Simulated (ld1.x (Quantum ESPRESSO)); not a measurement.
**Cl: pseudopotential generation**

- system: chlorine (Cl, Z = 17), core [Ne], reference valence 3s2 3p5, valence charge 7.
- method: ultrasoft potential, PBEsol, scalar-relativistic, made with ld1.x (Quantum ESPRESSO) 7.5

Input:
```
 &input
   title='Cl', zed=17., rel=1, dft='PBESOL', iswitch=3,
   config='[Ne] 3s2 3p5 3d-2',
   nld=3, rlderiv=1.60, eminld=-4.0, emaxld=5.0, deld=0.02
 /
 &inputp
   pseudotype=3, tm=.true., lloc=-2, rcloc=1.00,
   nlcc=.true., new_core_ps=.true., rcore=1.25,
   file_pseudopw='Cl.UPF', file_wfcaegen='ae.wfc', file_wfcncgen='nc.wfc', file_beta='beta', file_chi='chi', file_wfcusgen='us.wfc'
 /
5
3S  1  0   2.00   0.00  1.28  1.36  0.0
3S  1  0   0.00   3.15  1.28  1.36  0.0
3P  2  1   5.00   0.00  1.20  1.45  0.0
3P  2  1   0.00   1.15  1.20  1.45  0.0
3D  3  2  -2.00  -0.10  1.05  1.25  0.0
 &test
   configts(1)='3s2 3p5'
 /
```

Input of the test run:
```
 &input
   title='Cl', zed=17., rel=1, dft='PBESOL', iswitch=2,
   config='[Ne] 3s2 3p5 3d-2'
 /
 &test
   file_pseudo='Cl.UPF', nconf=8,
   configts(1)='3s2 3p5',
   configts(2)='3s2 3p4',
   configts(3)='3s2 3p3',
   configts(4)='3s2 3p2',
   configts(5)='3s2 3p5.3',
   configts(6)='3s1 3p6',
   configts(7)='3s1 3p5',
   configts(8)='3s2 3p1'
 /
```

Run as:
```bash
ld1.x < Cl.in > Cl.out
```

The program's output:
```
     Program LD1 v.7.5

     !!!!!!!!!!!!!!!!!!! WARNING !!!!!!!!!!!!!!!!!!!!!!!
     Message from routine ld1_readin:
     US requires at least two energies per channel 3D
     !!!!!!!!!!!!!!!!!!!!!!!!!!!!!!!!!!!!!!!!!!!!!!!!!!!
     --------------------------- All-electron run ----------------------------

     Cl
     scalar relativistic calculation

     atomic number is 17.00
     dft =PBESOL   lsd =0 sic =0 latt =0  beta=0.20 tr2=1.0E-14
     Exchange-correlation= PBESOL
                           (   1   4  10   8   0   0   0)
     mesh =1157 r(mesh) = 101.16842 a.u. xmin = -7.00 dx = 0.01250
     1 Ry =  13.60569312 eV, c = 137.03599908

     n l     nl                  e(Ry)          e(Ha)          e(eV)
     1 0     1S 1( 2.00)      -201.8877      -100.9439     -2746.8221
     2 0     2S 1( 2.00)       -18.5357        -9.2678      -252.1910
     2 1     2P 1( 6.00)       -14.0691        -7.0346      -191.4200
     3 0     3S 1( 2.00)        -1.5154        -0.7577       -20.6182
     3 1     3P 1( 5.00)        -0.6293        -0.3146        -8.5614

     final scf error:  6.6E-15 reached in  21 iterations

     Etot =    -921.482478 Ry,    -460.741239 Ha,  -12537.407812 eV

     Ekin =     925.459962 Ry,     462.729981 Ha,   12591.524236 eV
     Encl =   -2198.997510 Ry,   -1099.498755 Ha,  -29918.885304 eV
     Eh   =     406.773187 Ry,     203.386593 Ha,    5534.431147 eV
     Exc  =     -54.718116 Ry,     -27.359058 Ha,    -744.477891 eV

     normalization and overlap integrals

     s(1S/1S) =  1.000000  <r> =   0.0911  <r2> =    0.0112  r(max) =   0.0596
     s(2S/2S) =  1.000000  <r> =   0.4448  <r2> =    0.2351  r(max) =   0.3603
     s(2P/2P) =  1.000000  <r> =   0.4073  <r2> =    0.2067  r(max) =   0.3025
     s(3S/3S) =  1.000000  <r> =   1.5369  <r2> =    2.7512  r(max) =   1.2735
     s(3P/3P) =  1.000000  <r> =   1.8431  <r2> =    4.0978  r(max) =   1.4252

     ------------------------ End of All-electron run ------------------------

     --------------------- Generating US pseudopotential ---------------------

      Generating local potential from pseudized AE potential:
      Matching radius rcloc =   1.0000
      Enforcing V''(0)=0 (lloc=-2)

      Local pseudo, rcloc= 0.992 Estimated cut-off energy=    28.97 Ry

      Computing core charge for nlcc:

       r > 1.26 : true rho core
      Core charge pseudized with two Bessel functions
      Integrated core pseudo-charge :   0.91

      Wfc   3S  rcut= 1.274  Using Troullier-Martins method
      Wfc-us  3S rcutus= 1.373  Estimated cut-off energy=    24.13 Ry

      Wfc   3S  rcut= 1.274  Using Troullier-Martins method
      Wfc-us  3S rcutus= 1.373  Estimated cut-off energy=    35.12 Ry

      Wfc   3P  rcut= 1.211  Using Troullier-Martins method
      Wfc-us  3P rcutus= 1.443  Estimated cut-off energy=    35.99 Ry

      Wfc   3P  rcut= 1.211  Using Troullier-Martins method
      Wfc-us  3P rcutus= 1.443  Estimated cut-off energy=    39.75 Ry

      Wfc   3D  rcut= 1.043  Using Troullier-Martins method
      Wfc-us  3D rcutus= 1.242  Estimated cut-off energy=    68.83 Ry

     ------------------- End of pseudopotential generation -------------------

     --------------------------- All-electron run ----------------------------

     Cl
     scalar relativistic calculation

     atomic number is 17.00
     dft =PBESOL   lsd =0 sic =0 latt =0  beta=0.20 tr2=1.0E-14
     Exchange-correlation= PBESOL
                           (   1   4  10   8   0   0   0)
     mesh =1157 r(mesh) = 101.16842 a.u. xmin = -7.00 dx = 0.01250
     1 Ry =  13.60569312 eV, c = 137.03599908

     n l     nl                  e(Ry)          e(Ha)          e(eV)
     1 0     1S 1( 2.00)      -201.8877      -100.9439     -2746.8221
     2 0     2S 1( 2.00)       -18.5357        -9.2678      -252.1910
     2 1     2P 1( 6.00)       -14.0691        -7.0346      -191.4200
     3 0     3S 1( 2.00)        -1.5154        -0.7577       -20.6182
     3 1     3P 1( 5.00)        -0.6293        -0.3146        -8.5614

     final scf error:  6.6E-15 reached in  21 iterations

     Etot =    -921.482478 Ry,    -460.741239 Ha,  -12537.407812 eV

     Ekin =     925.459962 Ry,     462.729981 Ha,   12591.524236 eV
     Encl =   -2198.997510 Ry,   -1099.498755 Ha,  -29918.885304 eV
     Eh   =     406.773187 Ry,     203.386593 Ha,    5534.431147 eV
     Exc  =     -54.718116 Ry,     -27.359058 Ha,    -744.477891 eV

     normalization and overlap integrals

     s(1S/1S) =  1.000000  <r> =   0.0911  <r2> =    0.0112  r(max) =   0.0596
     s(2S/2S) =  1.000000  <r> =   0.4448  <r2> =    0.2351  r(max) =   0.3603
     s(2P/2P) =  1.000000  <r> =   0.4073  <r2> =    0.2067  r(max) =   0.3025
     s(3S/3S) =  1.000000  <r> =   1.5369  <r2> =    2.7512  r(max) =   1.2735
     s(3P/3P) =  1.000000  <r> =   1.8431  <r2> =    4.0978  r(max) =   1.4252

     ------------------------ End of All-electron run ------------------------

     Computing logarithmic derivative in   1.60489
     Computing logarithmic derivative in   1.60489
     Computing the partial wave expansion
     R is outside the sphere for l=    0 j= 0.00
     R is outside the sphere for l=    0 j= 0.00
     R is outside the sphere for l=    1 j= 0.00
     R is outside the sphere for l=    1 j= 0.00
     R is outside the sphere for l=    2 j= 0.00

     ---------------------- Testing the pseudopotential ----------------------

     Cl
     scalar relativistic calculation

     atomic number is 17.00   valence charge is  7.00
     dft =PBESOL   lsd =0 sic =0 latt =0  beta=0.20 tr2=1.0E-14
     mesh =1157 r(mesh) = 101.16842 xmin = -7.00 dx = 0.01250

     n l     nl             e AE (Ry)        e PS (Ry)    De AE-PS (Ry)
     1 0     3S   1( 2.00)       -1.51541       -1.51542        0.00001
     2 1     3P   1( 5.00)       -0.62925       -0.62926        0.00001

     eps = 1.5E-15  iter =  5

     Etot =    -921.482478 Ry,    -460.741239 Ha,  -12537.407812 eV
     Etotps =   -30.877172 Ry,     -15.438586 Ha,    -420.105325 eV

     Ekin =      11.718758 Ry,       5.859379 Ha,     159.441831 eV
     Encl =     -65.278135 Ry,     -32.639067 Ha,    -888.154270 eV
     Ehrt =      25.285346 Ry,      12.642673 Ha,     344.024658 eV
     Ecxc =      -6.833112 Ry,      -3.416556 Ha,     -92.969227 eV
     (Ecc =      -0.967846 Ry,      -0.483923 Ha,     -13.168217 eV)
     Epseu=       4.229971 Ry,       2.114985 Ha,      57.551682 eV

     ---------------------- End of pseudopotential test ----------------------
```

Output of the test run (extracts):
```
     ---------------------- Testing the pseudopotential ----------------------

     Cl
     scalar relativistic calculation

     atomic number is 17.00   valence charge is  7.00
     dft =PBESOL   lsd =0 sic =0 latt =0  beta=0.20 tr2=1.0E-14
     mesh =1157 r(mesh) = 101.16842 xmin = -7.00 dx = 0.01250

     n l     nl             e AE (Ry)        e PS (Ry)    De AE-PS (Ry)
     1 0     3S   1( 2.00)       -1.51541       -1.51542        0.00001
     2 1     3P   1( 5.00)       -0.62925       -0.62926        0.00001

     eps = 8.8E-15  iter =  5

     Etot =    -921.482478 Ry,    -460.741239 Ha,  -12537.407812 eV
     Etotps =   -30.877173 Ry,     -15.438586 Ha,    -420.105340 eV

     Ekin =      11.718757 Ry,       5.859379 Ha,     159.441817 eV
     Encl =     -65.278135 Ry,     -32.639067 Ha,    -888.154271 eV
     Ehrt =      25.285346 Ry,      12.642673 Ha,     344.024659 eV
     Ecxc =      -6.833112 Ry,      -3.416556 Ha,     -92.969227 eV
     (Ecc =      -0.967846 Ry,      -0.483923 Ha,     -13.168217 eV)
     Epseu=       4.229971 Ry,       2.114985 Ha,      57.551681 eV

     ---------------------- End of pseudopotential test ----------------------

     ---------------------- Testing the pseudopotential ----------------------

     Cl
     scalar relativistic calculation

     atomic number is 17.00   valence charge is  7.00
     dft =PBESOL   lsd =0 sic =0 latt =0  beta=0.20 tr2=1.0E-14
     mesh =1157 r(mesh) = 101.16842 xmin = -7.00 dx = 0.01250

     n l     nl             e AE (Ry)        e PS (Ry)    De AE-PS (Ry)
     1 0     3S   1( 2.00)       -2.35258       -2.35235       -0.00023
     2 1     3P   1( 4.00)       -1.42444       -1.42416       -0.00028

     eps = 6.3E-15  iter =  9

     Etot =    -920.465589 Ry,    -460.232794 Ha,  -12523.572332 eV
     Etotps =   -29.860292 Ry,     -14.930146 Ha,    -406.269975 eV
     dEtot_ae =       1.016889 Ry
     dEtot_ps =       1.016881 Ry,   Delta E=       0.000009 Ry

     Ekin =      10.976756 Ry,       5.488378 Ha,     149.346369 eV
     Encl =     -58.757364 Ry,     -29.378682 Ha,    -799.434662 eV
     Ehrt =      19.830619 Ry,       9.915310 Ha,     269.809317 eV
     Ecxc =      -6.129131 Ry,      -3.064565 Ha,     -83.391070 eV
     (Ecc =      -0.967846 Ry,      -0.483923 Ha,     -13.168217 eV)
     Epseu=       4.218827 Ry,       2.109414 Ha,      57.400070 eV

     ---------------------- End of pseudopotential test ----------------------

     ---------------------- Testing the pseudopotential ----------------------

     Cl
     scalar relativistic calculation

     atomic number is 17.00   valence charge is  7.00
     dft =PBESOL   lsd =0 sic =0 latt =0  beta=0.20 tr2=1.0E-14
     mesh =1157 r(mesh) = 101.16842 xmin = -7.00 dx = 0.01250

     n l     nl             e AE (Ry)        e PS (Ry)    De AE-PS (Ry)
     1 0     3S   1( 2.00)       -3.29449       -3.29345       -0.00105
     2 1     3P   1( 3.00)       -2.32496       -2.32369       -0.00127

     eps = 2.7E-15  iter =  8

     Etot =    -918.598883 Ry,    -459.299442 Ha,  -12498.174506 eV
     Etotps =   -27.994135 Ry,     -13.997068 Ha,    -380.879613 eV
     dEtot_ae =       2.883595 Ry
     dEtot_ps =       2.883038 Ry,   Delta E=       0.000557 Ry

     Ekin =       9.766133 Ry,       4.883067 Ha,     132.875011 eV
     Encl =     -51.151344 Ry,     -25.575672 Ha,    -695.949491 eV
     Ehrt =      14.568928 Ry,       7.284464 Ha,     198.220370 eV
     Ecxc =      -5.322222 Ry,      -2.661111 Ha,     -72.412514 eV
     (Ecc =      -0.967846 Ry,      -0.483923 Ha,     -13.168217 eV)
     Epseu=       4.144369 Ry,       2.072184 Ha,      56.387011 eV

     ---------------------- End of pseudopotential test ----------------------

     ---------------------- Testing the pseudopotential ----------------------

     Cl
     scalar relativistic calculation

     atomic number is 17.00   valence charge is  7.00
     dft =PBESOL   lsd =0 sic =0 latt =0  beta=0.20 tr2=1.0E-14
     mesh =1157 r(mesh) = 101.16842 xmin = -7.00 dx = 0.01250

     n l     nl             e AE (Ry)        e PS (Ry)    De AE-PS (Ry)
     1 0     3S   1( 2.00)       -4.32060       -4.31774       -0.00286
     2 1     3P   1( 2.00)       -3.31202       -3.30852       -0.00350

     eps = 2.3E-15  iter =  7

     Etot =    -915.787193 Ry,    -457.893597 Ha,  -12459.919519 eV
     Etotps =   -25.184502 Ry,     -12.592251 Ha,    -342.652611 eV
     dEtot_ae =       5.695284 Ry
     dEtot_ps =       5.692671 Ry,   Delta E=       0.002614 Ry

     Ekin =       8.069952 Ry,       4.034976 Ha,     109.797285 eV
     Encl =     -42.610740 Ry,     -21.305370 Ha,    -579.748658 eV
     Ehrt =       9.813353 Ry,       4.906677 Ha,     133.517473 eV
     Ecxc =      -4.449324 Ry,      -2.224662 Ha,     -60.536140 eV
     (Ecc =      -0.967846 Ry,      -0.483923 Ha,     -13.168217 eV)
     Epseu=       3.992257 Ry,       1.996129 Ha,      54.317429 eV

     ---------------------- End of pseudopotential test ----------------------

     ---------------------- Testing the pseudopotential ----------------------

     Cl
     scalar relativistic calculation

     atomic number is 17.00   valence charge is  7.00
     dft =PBESOL   lsd =0 sic =0 latt =0  beta=0.20 tr2=1.0E-14
     mesh =1157 r(mesh) = 101.16842 xmin = -7.00 dx = 0.01250

     n l     nl             e AE (Ry)        e PS (Ry)    De AE-PS (Ry)
     1 0     3S   1( 2.00)       -1.28992       -1.28994        0.00002
     2 1     3P   1( 5.30)       -0.41595       -0.41597        0.00002

     eps = 8.6E-15  iter = 10

     Etot =    -921.638910 Ry,    -460.819455 Ha,  -12539.536175 eV
     Etotps =   -31.033623 Ry,     -15.516811 Ha,    -422.233947 eV
     dEtot_ae =      -0.156432 Ry
     dEtot_ps =      -0.156450 Ry,   Delta E=       0.000018 Ry

     Ekin =      11.851945 Ry,       5.925973 Ha,     161.253927 eV
     Encl =     -66.984336 Ry,     -33.492168 Ha,    -911.368326 eV
     Ehrt =      26.890953 Ry,      13.445476 Ha,     365.870048 eV
     Ecxc =      -7.016387 Ry,      -3.508193 Ha,     -95.462804 eV
     (Ecc =      -0.967846 Ry,      -0.483923 Ha,     -13.168217 eV)
     Epseu=       4.224203 Ry,       2.112101 Ha,      57.473209 eV

     ---------------------- End of pseudopotential test ----------------------

     ---------------------- Testing the pseudopotential ----------------------

     Cl
     scalar relativistic calculation

     atomic number is 17.00   valence charge is  7.00
     dft =PBESOL   lsd =0 sic =0 latt =0  beta=0.20 tr2=1.0E-14
     mesh =1157 r(mesh) = 101.16842 xmin = -7.00 dx = 0.01250

     n l     nl             e AE (Ry)        e PS (Ry)    De AE-PS (Ry)
     1 0     3S   1( 1.00)       -1.56365       -1.56368        0.00003
     2 1     3P   1( 6.00)       -0.66919       -0.66921        0.00002

     eps = 1.5E-15  iter =  7

     Etot =    -920.592127 Ry,    -460.296064 Ha,  -12525.293977 eV
     Etotps =   -29.986797 Ry,     -14.993398 Ha,    -407.991154 eV
     dEtot_ae =       0.890351 Ry
     dEtot_ps =       0.890376 Ry,   Delta E=      -0.000026 Ry

     Ekin =      12.913518 Ry,       6.456759 Ha,     175.697359 eV
     Encl =     -64.597675 Ry,     -32.298837 Ha,    -878.896138 eV
     Ehrt =      24.976636 Ry,      12.488318 Ha,     339.824450 eV
     Ecxc =      -6.758870 Ry,      -3.379435 Ha,     -91.959115 eV
     (Ecc =      -0.967846 Ry,      -0.483923 Ha,     -13.168217 eV)
     Epseu=       3.479594 Ry,       1.739797 Ha,      47.342291 eV

     ---------------------- End of pseudopotential test ----------------------

     ---------------------- Testing the pseudopotential ----------------------

     Cl
     scalar relativistic calculation

     atomic number is 17.00   valence charge is  7.00
     dft =PBESOL   lsd =0 sic =0 latt =0  beta=0.20 tr2=1.0E-14
     mesh =1157 r(mesh) = 101.16842 xmin = -7.00 dx = 0.01250

     n l     nl             e AE (Ry)        e PS (Ry)    De AE-PS (Ry)
     1 0     3S   1( 1.00)       -2.39960       -2.39948       -0.00012
     2 1     3P   1( 5.00)       -1.46547       -1.46529       -0.00018

     eps = 9.3E-15  iter =  7

     Etot =    -919.534429 Ry,    -459.767215 Ha,  -12510.903260 eV
     Etotps =   -28.929064 Ry,     -14.464532 Ha,    -393.599961 eV
     dEtot_ae =       1.948049 Ry
     dEtot_ps =       1.948109 Ry,   Delta E=      -0.000061 Ry

     Ekin =      12.243430 Ry,       6.121715 Ha,     166.580355 eV
     Encl =     -58.098989 Ry,     -29.049494 Ha,    -790.477010 eV
     Ehrt =      19.558590 Ry,       9.779295 Ha,     266.108179 eV
     Ecxc =      -6.055162 Ry,      -3.027581 Ha,     -82.384675 eV
     (Ecc =      -0.967846 Ry,      -0.483923 Ha,     -13.168217 eV)
     Epseu=       3.423066 Ry,       1.711533 Ha,      46.573191 eV

     ---------------------- End of pseudopotential test ----------------------

     ---------------------- Testing the pseudopotential ----------------------

     Cl
     scalar relativistic calculation

     atomic number is 17.00   valence charge is  7.00
     dft =PBESOL   lsd =0 sic =0 latt =0  beta=0.20 tr2=1.0E-14
     mesh =1157 r(mesh) = 101.16842 xmin = -7.00 dx = 0.01250

     n l     nl             e AE (Ry)        e PS (Ry)    De AE-PS (Ry)
     1 0     3S   1( 2.00)       -5.41617       -5.41010       -0.00607  !
     2 1     3P   1( 1.00)       -4.37186       -4.36426       -0.00760  !

     eps = 5.6E-15  iter = 10

     Etot =    -911.951001 Ry,    -455.975501 Ha,  -12407.725466 eV
     Etotps =   -21.353424 Ry,     -10.676712 Ha,    -290.528134 eV
     dEtot_ae =       9.531477 Ry
     dEtot_ps =       9.523749 Ry,   Delta E=       0.007728 Ry

     Ekin =       5.868117 Ry,       2.934059 Ha,      79.839803 eV
     Encl =     -33.231671 Ry,     -16.615835 Ha,    -452.139913 eV
     Ehrt =       5.797252 Ry,       2.898626 Ha,      78.875627 eV
     Ecxc =      -3.541473 Ry,      -1.770737 Ha,     -48.184196 eV
     (Ecc =      -0.967846 Ry,      -0.483923 Ha,     -13.168217 eV)
     Epseu=       3.754351 Ry,       1.877175 Ha,      51.080546 eV

     ---------------------- End of pseudopotential test ----------------------
```

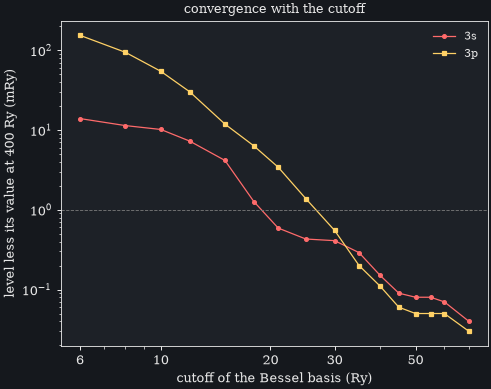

The pseudo-atom Hamiltonian at the reference potential is diagonalised in spherical Bessel functions (20 bohr box) up to the cutoff. Curves: distance of each valence level from its value at 400 Ry.

- Cutoffs for 10 and 1 mRy in the occupation-weighted sum of levels: 25 Ry and 40 Ry, on the ladder of cutoffs that was run.
- Hardest occupied shell: 3p: its level needs 30 Ry to come within 1 mRy, against 21 Ry for 3s.
- Cutoffs from which each level stays within 1 mRy: 3s: 21 Ry; 3p: 30 Ry.

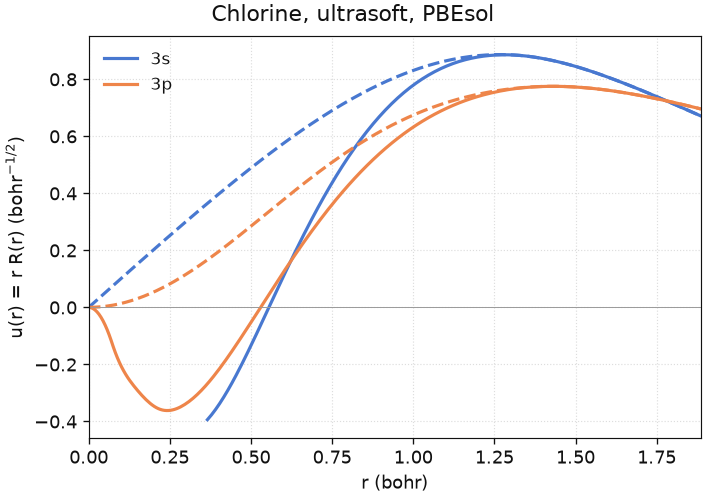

Partial waves u(r) = r R(r), all-electron (solid) and pseudo (dashed). The innermost oscillations of some all-electron curves aren't drawn. Reference configuration 3s2 3p5.

- Matching radii: 3s at 1.36 bohr; 3p at 1.45 bohr. The curves merge smoothly, so the plot gives these only roughly.
- Nodes of the pseudo-waves: 3s has no node; 3p has no node.

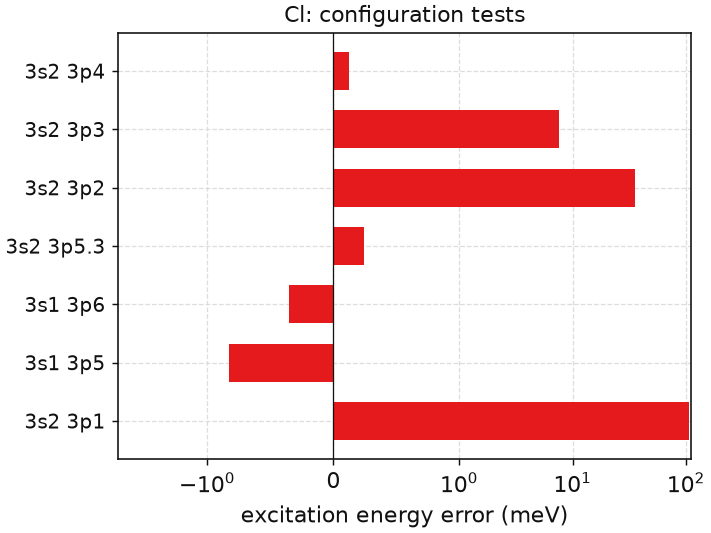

Errors, all-electron minus pseudo, of the energies of valence configurations relative to the unpolarised reference 3s2 3p5.

- Worst configuration: 3s2 3p1 (charge +4): the error is +105 meV on an all-electron energy of +129.68 eV relative to the reference, or 0.081 %.
- Configurations within 10 meV and within 50 meV: 5 and 6 of 7.
- Errors in meV: 3s2 3p4: +0.1; 3s2 3p3: +7.6; 3s2 3p2: +36; 3s2 3p5.3: +0.2; 3s1 3p6: -0.4; 3s1 3p5: -0.8; 3s2 3p1: +105.

Results in brief:

- outcome: generated
- cutoffs needed: 25 Ry and 40 Ry (the cutoffs, on a coarse ladder, from which the occupation-weighted sum of valence levels, in a spherical-Bessel basis at the reference potential, stays within 10 and 1 mRy of its value at 400 Ry); ghost states and empty shells don't enter this sum
- ghost test: no ghost state below the valence levels in the s, p, d, f channels (spherical-Bessel basis up to 400 Ry, 20 bohr box)
- largest excitation error: +105 meV (all-electron minus pseudo) for 3s2 3p1, out of 7 test configurations
- lowest eigenvalue of the overlap operator S in a Bessel basis (separate test): 0.45 (s channel)
- range over which the phases arctan(r u′/u) at the test radius agree within 0.05 rad (a looser test near the poles than one of phase shifts): s: over the whole range computed; p: over the whole range computed; d: over the whole range computed
- hardware: 1 CPU thread, shared host
- wall time: 1.1 s
